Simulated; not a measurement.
```sh
dft run in.yaml --threads 2 --pin off --events-out ev --progress --plain --max-ram 4352MiB
```

```yaml
crystal:
  periodic: [false, false, false]
  atoms:
    - {symbol: B, position_ang: [-0.889099, 2.151745, 0.496089]}
    - {symbol: Al, position_ang: [0.771344, 0.906572, 0.731538]}
    - {symbol: O, position_ang: [0.691312, -0.635348, -0.060812]}
    - {symbol: Al, position_ang: [0.508192, -2.083195, -0.824176]}
    - {symbol: H, position_ang: [-1.725016, 1.944104, -0.329846]}
    - {symbol: H, position_ang: [-0.421729, 3.235979, 0.726541]}
    - {symbol: H, position_ang: [1.874893, 1.029898, 1.869000]}
    - {symbol: H, position_ang: [-0.967424, 1.422494, 1.518670]}
    - {symbol: H, position_ang: [-0.163122, -2.546271, -2.191249]}
basis:
  gaussian: {orbitals: def2-TZVPP}
hamiltonian: {xc: r2scan, dispersion: d4}
```

What structure does this define?

Formula Al2BH5O. The point group is C1. Coordination, clear cases only: 1 O linear; 1 Al bent.

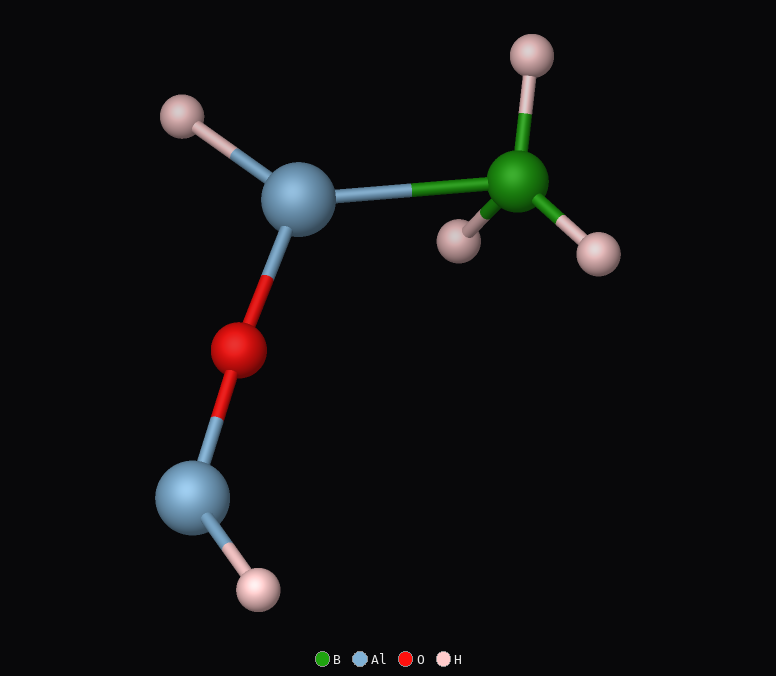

The r2SCAN-D4/def2-TZVPP run behind this (9 atoms in its input) needed 9.5 s on 2 threads of Arm Neoverse V2. The host was shared, and the program was a development build.
